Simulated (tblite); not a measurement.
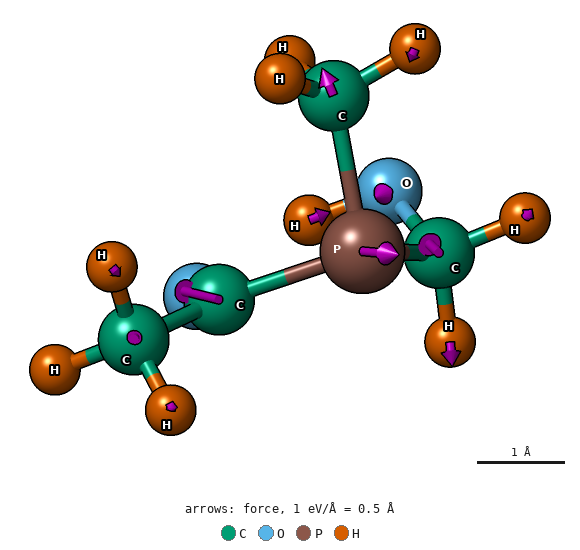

Starting geometry of C4H9O2P with the computed forces as purple arrows. A ball-and-stick model, seen from a free direction.

Computed with GFN2-xTB geometry optimisation, gas phase in tblite. 

Question: Is this structure relaxed? If not, where do the atoms go?

Answer: It isn't relaxed: the largest force vector, on a C atom, is 2.10 eV/Å. The final displacements have little in common with the starting forces (cosine between the two patterns 0.14). The energy falls by 4.34 kcal/mol in 75 geometry steps. An O atom moves most after the best rigid fit: 0.49 Å. Largest moves by element: O 0.49 Å, H 0.38 Å, C 0.17 Å, P 0.10 Å. Some distances before and after: C–P 1.831 → 1.868 Å, C–P 1.849 → 1.883 Å, C–O 1.235 → 1.209 Å, C–O 1.418 → 1.395 Å. Bond angles that change, for instance: C–C–P 119.5° → 115.0°, O–C–H 107.7° → 112.0°, O–C–P 117.5° → 121.2°. Groups turn about C–C by about 20°.
